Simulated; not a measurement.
**SiC/Be2C/TaN: a contact from a semiconductor to a metal**

Is SiC/Be2C/TaN a contact for electrons or for holes? The semiconductor is SiC zinc blende(111), undoped, with its far face capped by hydrogen, and the metal is TaN rock salt(111), with Be2C fluorite(111) between them (whole trilayers). After relaxation the nearest pair at the metal is Ta–Be at 2.67 Å, at a slant. The common net has a side of 3.097 Å, which strains the semiconductor by +0.0 %, the layer between by +1.1 % and the metal by -0.9 %, against typed lattice constants near PBE's. The first steps treat the bulk crystals alone.

Calculated with an electronic-structure code; PBE DFT, plane waves, PAW files, in the first sound run; inputs show where later runs differ.

## (1) The starting structure

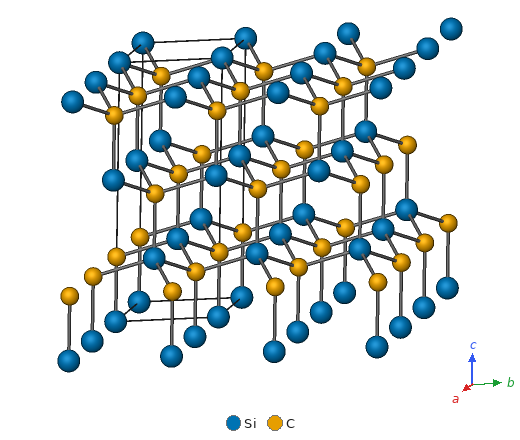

The starting structure, seen slightly off an axis (silicon blue, carbon orange). 3×3×1 cells are drawn. Bonds to atoms that aren't drawn are left out. Some periodic images of atoms are drawn too.

## (2) Layer spacing of the electrode, electrode SiC zinc blende(111)

The electrode is held to the junction's net and relaxed along the normal; its spacing is used for the ideal lead layers.

input.yaml reads:

```yaml
crystal:
  lattice:
    - [3.097, 0.0, 0.0]
    - [-1.5485, 2.6820806755, 0.0]
    - [0.0, 0.0, 7.5866014998]
  atoms:
    - { symbol: Si, position: [0.0, 0.0, 0.0] }
    - { symbol: C, position: [0.0, 0.0, 0.25] }
    - { symbol: Si, position: [0.3333333333, 0.6666666667, 0.3333333333] }
    - { symbol: C, position: [0.3333333333, 0.6666666667, 0.5833333333] }
    - { symbol: Si, position: [0.6666666667, 0.3333333333, 0.6666666667] }
    - { symbol: C, position: [0.6666666667, 0.3333333333, 0.9166666667] }
kpoints:
  mp_grid: { grid: [12, 12, 4] }
scf:
  occupations: { method: fermi_dirac, width: 0.1 }
  max_iter: 150
hamiltonian:
  xc: pbe
relax:
  f_tol: 0.01
  max_steps: 40
  cell: { fix: [a, b, angles] }
```

Launch:

```console
$ dft run input.yaml --threads 4 --pin off --max-ram 16384MiB --backend cpu --events-out ev --progress --plain --runs-dir out
```

Numbers of over 12 decimals in the logs are rounded to 6 here.

Log:

```text
Engine: dft, aarch64-unknown-linux-gnu
Pseudopotentials: kind: paw
Pseudopotential: Si, paw, valence charge 4, recommended cutoff 420 eV (normal), Si.paw
Pseudopotential: C, paw, valence charge 4, recommended cutoff 420 eV (normal), C.paw
Functional definition: PBE
  parameter kappa = 0.804
  parameter beta = 0.066725
  exchange = pbe_x(kappa = kappa, mu = beta*pi^2/3)
  correlation = pbe_c(beta = beta)
Crystal: 6 atoms, lattice volume = 63.017 Å³
Basis set: ecut = 420 eV, 1225 PW (Γ), exchange–correlation on 48×48×108 points (8 copies of the dense FFT grid, shifted against one another)
Bands: 18, of which v1, the nominal top of the filled ones, is band 12 counted from 1 (11 counted from 0)
Symmetry: 18 space group operations
Space group: R3m (ITA 160), of the structure as read, at distance tolerance 4.0e-5 Å
k-points: 69 of 576 (time reversal used)
Non-local potential: Si, projectors of the file, l = 0: 2, l = 1: 2, l = 2: 2
Non-local potential: C, projectors of the file, l = 0: 2, l = 1: 2, l = 2: 1
PAW form: soft (Blöchl's): semilocal exchange-correlation on the pseudo side does not see the compensation charge
PAW one-centre angular grid: Si, 110 points (default); XC on 64 Gauss nodes
PAW one-centre angular grid: C, 110 points (default); XC on 64 Gauss nodes
Initial density: superposition of atomic densities (neutral atoms: chi_scale 0, normalization atom), corrected by the library's trained network
Initial wavefunctions: pseudopotential atomic-orbital guess
Functional: x = pbe(κ = 0.804, μ = 0.219515), c = pbe(β = 0.066725)
SCF iter   1: F=—  HF=-2661.480583 eV  |F-HF|=—  |Δ(HF+E_count)|=         —  Δρ=2.38e-3  dr2=3.80e-3  ethr=1.77e-3  ⟨swp⟩=5.7  Hψ=7146  notcnv=0
preconditioner: auto → none  [insulator: Δε(μ)=1.348 eV  Ē_g=11.854 eV  σ=0.100 eV  W_gap=1.00  n_scr=4 (ndim 8)  ℏωp=22.9 eV  f_vac=0.000  D(μ)=0.00/eV (n_scr^D=0)  ε∞_Penn≈4.7]
SCF iter   2: F=—  HF=-2661.480514 eV  |F-HF|=—  |Δ(HF+E_count)|=   6.86e-5  Δρ=5.54e-4  dr2=5.85e-5  ethr=1.58e-5  ⟨swp⟩=2.3  Hψ=2590  notcnv=0
SCF iter   3: F=—  HF=-2661.480679 eV  |F-HF|=—  |Δ(HF+E_count)|=   1.65e-4  Δρ=2.58e-4  dr2=1.20e-5  ethr=2.44e-7  ⟨swp⟩=2.8  Hψ=1980  notcnv=0
iter 4 did not close the SCF: its close was put off for the readings that it lacked (scf_convergence_deferred on its scf_iter line)
SCF iter   4: F=-2661.480725 eV  HF=-2661.480725 eV  |F-HF|=1.88e-7  |Δ(HF+E_count)|=   4.61e-5  Δρ=1.36e-5  dr2=5.17e-8  ethr=5.01e-8  ⟨swp⟩=2.0  Hψ=1946  notcnv=0
iter 5 did not close the SCF: its close was put off for the readings that it lacked (scf_convergence_deferred on its scf_iter line)
SCF iter   5: F=-2661.480725 eV  HF=-2661.480725 eV  |F-HF|=7.41e-10  |Δ(HF+E_count)|=   2.12e-7  Δρ=1.49e-6  dr2=9.24e-10  ethr=2.16e-10  ⟨swp⟩=2.0  Hψ=1968  notcnv=0
SCF iter   6: F=-2661.480725 eV  HF=-2661.480725 eV  |F-HF|=3.09e-11  |Δ(HF+E_count)|=  8.72e-10  Δρ=2.40e-7  dr2=2.16e-11  ethr=3.85e-12  ⟨swp⟩=1.4  Hψ=3467  notcnv=0
SCF 1 converged in 6 iterations: F = -2661.480725 eV  dr2 = 2.16e-11
  greatest PAW one-centre occupation: 0.643 electrons in one spin orbital (limit 2), on the C atom at site 5 (counted from 0), in its partial waves of l = 0
relax step   1: F+E_penalty+E_count = -2661.48072521 eV  Δ(F+E_penalty+E_count) = +0.000e0 eV  max|allowed force component| = 6.019e-4 eV/Å  Δτ_max = 0.0000 Å  P = -0.028 GPa  Ω = 63.017 Å³  fix = [a, b, alpha, beta, gamma]  reactions: a -0.015, b -0.015 GPa  (6 SCF iters, dr2 threshold 1.00e-7 eV, accepted)
Crystal: 6 atoms, lattice volume = 63.013 Å³
Initial density: handed on by an earlier stage of this run
Initial wavefunctions: those handed on with the density
iter 1 solved again at ethr=1.37e-9 eV; its pass at ethr=3.10e-3 eV (dr2=3.29e-7 eV) is discarded
SCF iter   1: F=—  HF=-2661.480711 eV  |F-HF|=—  |Δ(HF+E_count)|=         —  Δρ=2.20e-5  dr2=3.34e-7  ethr=1.37e-9  ⟨swp⟩=2.7  Hψ=6870  notcnv=0
preconditioner: auto → none  [insulator: Δε(μ)=1.373 eV  Ē_g=11.864 eV  σ=0.100 eV  W_gap=1.00  n_scr=4 (ndim 8)  ℏωp=22.9 eV  f_vac=0.000  D(μ)=0.00/eV (n_scr^D=0)  ε∞_Penn≈4.7]
SCF iter   2: F=—  HF=-2661.480735 eV  |F-HF|=—  |Δ(HF+E_count)|=   2.39e-5  Δρ=5.92e-6  dr2=1.72e-8  ethr=1.37e-9  ⟨swp⟩=2.0  Hψ=2070  notcnv=0
iter 3 did not close the SCF: its close was put off for the readings that it lacked (scf_convergence_deferred on its scf_iter line)
SCF iter   3: F=-2661.480735 eV  HF=-2661.480735 eV  |F-HF|=8.64e-11  |Δ(HF+E_count)|=   4.45e-9  Δρ=1.91e-6  dr2=1.30e-9  ethr=7.19e-11  ⟨swp⟩=2.1  Hψ=2054  notcnv=0
iter 4 did not close the SCF: its close was put off for the readings that it lacked (scf_convergence_deferred on its scf_iter line)
SCF iter   4: F=-2661.480735 eV  HF=-2661.480735 eV  |F-HF|=1.64e-11  |Δ(HF+E_count)|=  2.50e-11  Δρ=3.09e-7  dr2=2.37e-11  ethr=5.40e-12  ⟨swp⟩=2.0  Hψ=2072  notcnv=0
iter 5 did not close the SCF: its close was put off for the readings that it lacked (scf_convergence_deferred on its scf_iter line)
SCF iter   5: F=-2661.480735 eV  HF=-2661.480735 eV  |F-HF|=9.09e-13  |Δ(HF+E_count)|=  1.86e-11  Δρ=2.91e-8  dr2=3.26e-13  ethr=1.00e-12  ⟨swp⟩=1.0  Hψ=1242  notcnv=0
iter 6 did not close the SCF: its close was put off for the readings that it lacked (scf_convergence_deferred on its scf_iter line)
SCF iter   6: F=-2661.480735 eV  HF=-2661.480735 eV  |F-HF|=4.55e-13  |Δ(HF+E_count)|=  4.55e-13  Δρ=5.73e-9  dr2=1.10e-14  ethr=1.00e-12  ⟨swp⟩=1.0  Hψ=1242  notcnv=0
SCF iter   7: F=-2661.480735 eV  HF=-2661.480735 eV  |F-HF|=0.00e0  |Δ(HF+E_count)|=  1.36e-12  Δρ=1.24e-9  dr2=7.56e-16  ethr=1.00e-12  ⟨swp⟩=1.0  Hψ=2760  notcnv=0
SCF 2 converged in 7 iterations: F = -2661.480735 eV  dr2 = 7.56e-16
relax step   2: F+E_penalty+E_count = -2661.48073472 eV  Δ(F+E_penalty+E_count) = -9.504e-6 eV  max|allowed force component| = 1.022e-3 eV/Å  Δτ_max = 0.0000 Å  P = -0.011 GPa  Ω = 63.013 Å³  energy of the carried Pulay correction = +8.637e-6 eV  fix = [a, b, alpha, beta, gamma]  reactions: a -0.010, b -0.010 GPa  (7 SCF iters, dr2 threshold 7.10e-9 eV, accepted)
Initial wavefunctions: pseudopotential atomic-orbital guess (no wavefunctions were taken with the density)
iter 1 solved again at ethr=7.88e-8 eV; its pass at ethr=3.10e-3 eV (dr2=1.89e-5 eV) is discarded
SCF iter   1: F=—  HF=-2661.480711 eV  |F-HF|=—  |Δ(HF+E_count)|=         —  Δρ=4.10e-6  dr2=4.73e-9  ethr=7.88e-8  ⟨swp⟩=3.0  Hψ=10492  notcnv=0
eigensolver tolerance schedule: the retry pair's looser diagonalisation over-reported the residual by 3996.91 of it (diagonalisation noise at 0.11 of the residual, at the tolerance the schedule requests for it); recorded, not acted on — ethr = c·dr2/N_el stays at c = 1.0e-1
SCF iter   2: F=—  HF=-2661.480735 eV  |F-HF|=—  |Δ(HF+E_count)|=   2.40e-5  Δρ=2.24e-6  dr2=1.79e-9  ethr=1.97e-11  ⟨swp⟩=3.0  Hψ=2815  notcnv=0
SCF iter   3: F=—  HF=-2661.480735 eV  |F-HF|=—  |Δ(HF+E_count)|=  2.13e-10  Δρ=1.44e-6  dr2=6.54e-10  ethr=7.44e-12  ⟨swp⟩=1.0  Hψ=1242  notcnv=0
SCF iter   4: F=—  HF=-2661.480735 eV  |F-HF|=—  |Δ(HF+E_count)|=  4.27e-11  Δρ=9.20e-7  dr2=2.44e-10  ethr=2.73e-12  ⟨swp⟩=1.0  Hψ=1242  notcnv=0
SCF iter   5: F=—  HF=-2661.480735 eV  |F-HF|=—  |Δ(HF+E_count)|=  1.82e-12  Δρ=7.00e-7  dr2=1.37e-10  ethr=1.02e-12  ⟨swp⟩=1.0  Hψ=1242  notcnv=0
SCF iter   6: F=—  HF=-2661.480735 eV  |F-HF|=—  |Δ(HF+E_count)|=  9.09e-13  Δρ=5.39e-7  dr2=8.16e-11  ethr=1.00e-12  ⟨swp⟩=1.0  Hψ=1242  notcnv=0
iter 7 did not close the SCF: its close was put off for the readings that it lacked (scf_convergence_deferred on its scf_iter line)
SCF iter   7: F=-2661.480735 eV  HF=-2661.480735 eV  |F-HF|=1.82e-12  |Δ(HF+E_count)|=  9.09e-13  Δρ=2.86e-7  dr2=2.31e-11  ethr=1.00e-12  ⟨swp⟩=1.0  Hψ=1242  notcnv=0
iter 8 did not close the SCF: its close was put off for the readings that it lacked (scf_convergence_deferred on its scf_iter line)
SCF iter   8: F=-2661.480735 eV  HF=-2661.480735 eV  |F-HF|=4.55e-13  |Δ(HF+E_count)|=  9.09e-13  Δρ=1.04e-7  dr2=3.04e-12  ethr=1.00e-12  ⟨swp⟩=1.0  Hψ=1242  notcnv=0
iter 9 did not close the SCF: its close was put off for the readings that it lacked (scf_convergence_deferred on its scf_iter line)
SCF iter   9: F=-2661.480735 eV  HF=-2661.480735 eV  |F-HF|=4.55e-13  |Δ(HF+E_count)|=  9.09e-13  Δρ=3.64e-8  dr2=3.63e-13  ethr=1.00e-12  ⟨swp⟩=1.0  Hψ=1242  notcnv=0
iter 10 did not close the SCF: its close was put off for the readings that it lacked (scf_convergence_deferred on its scf_iter line)
SCF iter  10: F=-2661.480735 eV  HF=-2661.480735 eV  |F-HF|=1.36e-12  |Δ(HF+E_count)|=  4.55e-13  Δρ=3.81e-10  dr2=8.67e-17  ethr=1.00e-12  ⟨swp⟩=1.0  Hψ=1242  notcnv=0
SCF iter  11: F=-2661.480735 eV  HF=-2661.480735 eV  |F-HF|=9.09e-13  |Δ(HF+E_count)|=  9.09e-13  Δρ=4.02e-10  dr2=8.26e-17  ethr=1.00e-12  ⟨swp⟩=1.0  Hψ=2766  notcnv=0
SCF 3 converged in 11 iterations: F = -2661.480735 eV  dr2 = 8.26e-17
relax step   3: F+E_penalty+E_count = -2661.48073472 eV  Δ(F+E_penalty+E_count) = +2.274e-12 eV  max|allowed force component| = 1.022e-3 eV/Å  Δτ_max = 0.0000 Å  P = -0.012 GPa  Ω = 63.013 Å³  fix = [a, b, alpha, beta, gamma]  reactions: a -0.011, b -0.011 GPa  stress off target by 1.37e-2 GPa on what of the cell is left free  SCF on the basis re-selected at this cell (its energy is not comparable with the rows above)  (11 SCF iters)
basis re-selected at this cell: Δ(F+E_penalty+E_count) = +2.274e-12 eV, ΔP = -0.000 GPa vs the last step (what re-selecting the basis moved, of the pressure what is left beyond the Pulay correction that the steps carried, after the strain that the cell walked since its last selection, with what the two solves' SCF thresholds leave and, on support functions, any second-order correction that the steps lacked; it is no  [...]
SCF converged after 11 iterations
Free energy (F): -2661.480735 eV
Harris-Foulkes:  -2661.480735 eV  (|F-HF|=9.09e-13)
Internal energy: -2661.480680 eV  (E = F + TS)
E sigma→0 (E₀):  -2661.480708 eV
Entropy (-TS):   -0.000054 eV (-0.009 meV/atom)
Fermi energy:    10.071551 eV
--- Per-component energies (eV) ---
  E_band       = 82.509951
  E_kinetic    = 404.742827
  E_local      = -315.956988  (includes V_loc(G=0)·N_el)
  E_nonlocal   = 154.990211
  E_hartree    = 96.611039
  E_xc         = -315.708293
  E_vxc        = -327.066085  (∫ρ·V_xc dr)
  E_paw        = -1836.062422  (= ΣΔE_a)
  E_vpaw       = -27.422126  (= ΣTr[D̂ρ^β])
  E_aug_tail   = 0.000034  (compensation charges beyond the density's cutoff)
  E_ewald      = -850.097088
  E_smearing   = -0.000054  (= −TS)
  E_closure    = 0.000000  (closes the sum)
  Σ components = -2661.480735   (vs F -2661.480735, Δ=0.00e0)
--- Forces (eV/Å), atoms counted from 1 ---
  atom   1  Si    -0.00000000     0.00000000     0.00102225
  atom   2  C      0.00000000    -0.00000000    -0.00102214
  atom   3  Si    -0.00000000     0.00000000     0.00102225
  atom   4  C      0.00000000    -0.00000000    -0.00102214
  atom   5  Si    -0.00000000     0.00000000     0.00102225
  atom   6  C      0.00000000    -0.00000000    -0.00102214
  max |Σ_I F_I| component: 3.54e-7 eV/Å
--- Stress (GPa, compression-positive) ---
       -0.010601       0.000000      -0.000000
        0.000000      -0.010601      -0.000000
       -0.000000      -0.000000      -0.013740
  P = ⅓ Tr σ = -0.0116 GPa (-0.116 kbar)
--- Relaxed structure (2 steps of the walk, 2 accepted, 1 SCFs on fresh bases) ---
  F+E_penalty+E_count = -2661.48073472 eV   max|allowed force component| = 1.022e-3 eV/Å   (the final SCF, on the basis selected at the relaxed cell)
  cell:  # Å, volume = 63.0125 Å³
    - [3.097000, 0, 0]
    - [-1.548500, 2.682081, 0]
    - [0, 0, 7.586017]
  atoms:
    - { symbol: Si, position: [0, 0, -3.873759538431512e-6] }
    - { symbol: C, position: [0, 0, 0.250004] }
    - { symbol: Si, position: [0.333333, 0.666667, 0.333329] }
    - { symbol: C, position: [0.333333, 0.666667, 0.583337] }
    - { symbol: Si, position: [0.666667, 0.333333, 0.666663] }
    - { symbol: C, position: [0.666667, 0.333333, 0.916671] }
```

It took 5.1 s on 4 threads of Arm Neoverse V2, shared host; peak memory 0.42 GiB.

Little changed from the start: no atom moved by 0.005 Å and no cell edge by 0.1 %.

Numbers from this step:

| Quantity | Value |
| --- | --- |
| free energy | -2661.4807 eV |
| Fermi energy | 10.07 eV |
| pressure | -0.01165 GPa |

[end of part 1 of 6]

[Logs are printed without paths, hosts, clocks, repeated set-up lines and the standing remarks that a program may print on its own settings, such as how far it seeks lower states.]

[Hosts, paths, dates, database ids (printed as entryN), source tags and the programs' standing remarks are cut or masked in the printed files.]
